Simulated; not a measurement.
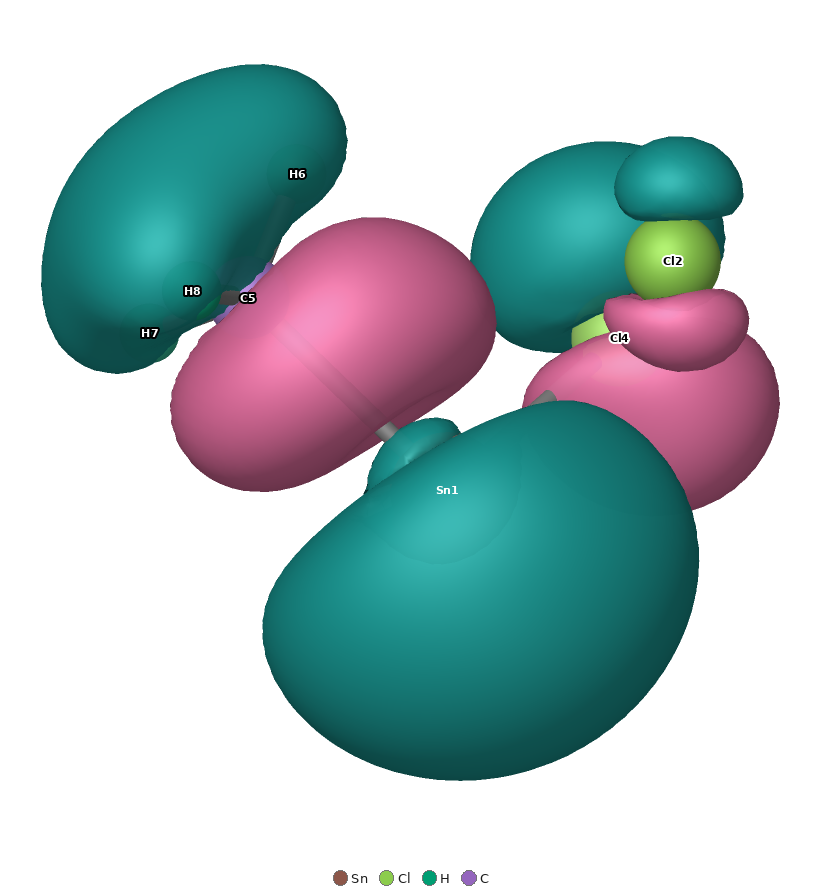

CH₃ClSn···HCl. The HOMO at ±0.06 Å⁻³ᐟ² (teal and pink are the two phases), seen from one side.

Core potentials replace the inner electrons of Sn.

Theory: RKS revPBE/def2-SVP.

```yaml
atoms:
  - { symbol: Sn, position_ang: [0.3940, -0.1126, -1.3986] }
  - { symbol: Cl, position_ang: [1.8534, -0.4058, 1.1615] }
  - { symbol: H, position_ang: [0.9151, 0.5744, 1.1883] }
  - { symbol: Cl, position_ang: [-0.5407, 1.6309, 0.2080] }
  - { symbol: C, position_ang: [-1.0358, -1.7067, -0.7616] }
  - { symbol: H, position_ang: [-1.3734, -1.5541, 0.2819] }
  - { symbol: H, position_ang: [-1.9248, -1.6769, -1.4295] }
  - { symbol: H, position_ang: [-0.5657, -2.7080, -0.8595] }
```

Question: What is the character of this orbital?

Answer: Its weight (Hirshfeld) is mainly on Sn1 (about 50 %), C5 (about 30 %) and Cl4 (about 15 %). Its energy is −5.60 eV.

Run time: the revPBE/def2-SVP relaxation behind this (8 atoms in its input) needed 46 s of wall time on 2 threads of Arm Neoverse V2, with a peak memory of 0.15 GiB. The host was shared, so the time is rough. The program was a development build.
